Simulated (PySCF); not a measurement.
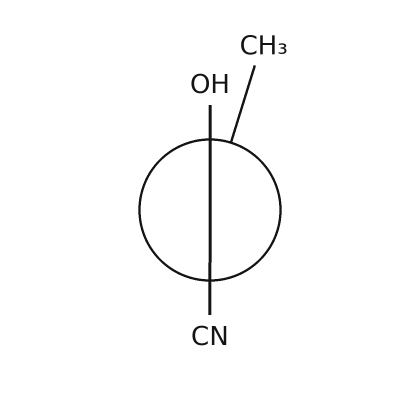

A Newman projection along the B–O bond, boron in front; angles are drawn as computed, but eclipsed bonds slightly apart. The computed structure is the end point of a PBE0-D3(BJ)/def2-SVP optimisation. No frequency run is at hand to confirm it as a minimum.

**Which molecule is it?**

C2H4BNO2, COB(O)C#N

**What is the torsion angle from the front OH to the back CH3? The sign is positive where the front bond must turn clockwise to cover the back bond.**

0°, synperiplanar (eclipsed).

Time and hardware: the PBE0-D3(BJ)/def2-SVP geometry optimisation behind this (10 atoms in its input) took 33 s of wall time on one thread of Arm Neoverse V2, with a peak memory of 0.48 GiB. The host was shared with other jobs.
